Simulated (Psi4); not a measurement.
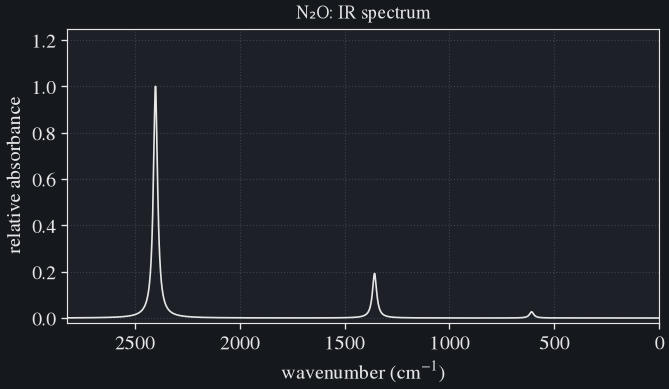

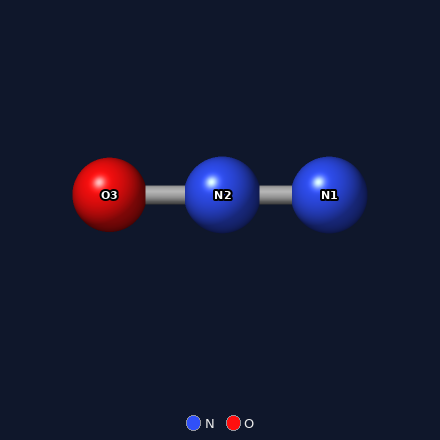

Infrared spectrum of N₂O, SMILES N#[N+][O-]. Unscaled harmonic wavenumbers and double-harmonic intensities, CAM-B3LYP/aug-cc-pVDZ, Psi4, at a geometry relaxed at this level, isolated molecule. Modes within 2 cm⁻¹ of each other count as one line, with their intensities summed. Lorentzian lines of 24 cm⁻¹ full width. Close modes add up in the curve.

Question: List the modes.

Answer:
```tsv
cm⁻¹	km/mol
608.3 (×2)	11.3
1356.8	81.1
2400.6	422.2
```

Note: double-zeta basis.

Time and hardware: the Psi4 run behind this (3 atoms in its input) took 1.7 min on one thread of Intel Xeon Platinum 8259CL (Skylake/Cascade Lake). The host was shared with other jobs, which can slow a run.
